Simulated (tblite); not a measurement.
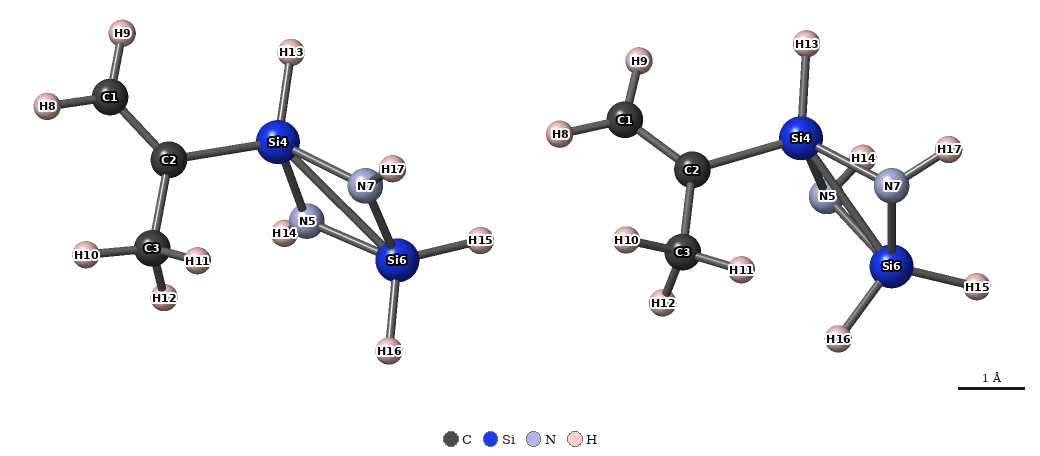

Two geometries of C3H10N2Si2, drawn at one scale. One is the start of a relaxation, the other its converged end. The picture is a ball-and-stick view, seen at a tilt.

Level of theory: GFN2-xTB geometry optimisation, gas phase in tblite. 

Question: Which geometry has the lower energy?

Answer: The left one is the relaxed one. The atom that moves furthest after the best rigid fit is H14 (1.47 Å). By element the largest moves are H 1.47 Å, C 0.48 Å, Si 0.41 Å, N 0.40 Å. Among the contacts that change: Si4–Si6 2.458 → 2.606 Å, Si6–N7 1.805 → 1.737 Å, N5–H14 1.061 → 1.002 Å, N5–Si6 1.786 → 1.738 Å. Bond angles that change, for instance: Si4–Si6–H16 103.6° → 124.6°, Si4–N5–H14 112.3° → 131.4°, Si4–Si6–H15 139.1° → 121.7°. Among other motions, torsion angles change about C2–C3 by about 35°, C2–Si4 by about 25°. Over 150 geometry steps the energy falls by 22.7 kcal/mol.

The GFN2-xTB geometry optimisation behind this (17 atoms in its input) took 2 s of wall time on one thread of Arm Neoverse N1, with a peak memory of 0.18 GiB. The host was shared with other jobs, which can slow a run.
